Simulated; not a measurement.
```xyz
3

Si   -0.4912    0.4686   -0.2136
H     0.8403    0.5786    0.5225
H    -0.3491   -1.0472   -0.3089
```

Geometry: PBE0-D4/def2-TZVP.

Method: RKS PBE0-D4/def2-TZVPP.

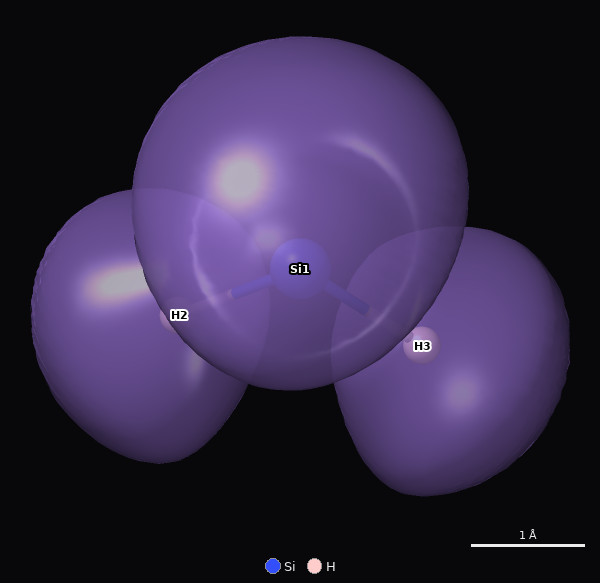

H2Si (SMILES [SiH2]). Isosurface of the electron localisation function at 0.8 (purple), seen at an oblique angle. Core shells and regions of very low density are left out.

Q: Describe the localisation domains.

A: At this value the surface marks out two regions around hydrogen nuclei and one lobe on Si, pointing away from the bonds (lone pairs).

Values along some short contacts:
Si–H (1.53 Å): the ELF climbs to about 1 towards the hydrogen, as it does in any bond to H.

Cost: a run of the PBE0-D4/def2-TZVPP single point behind this (3 atoms in its input) took 0.25 s of wall time on 2 threads (processor not recorded). The program was a development build.
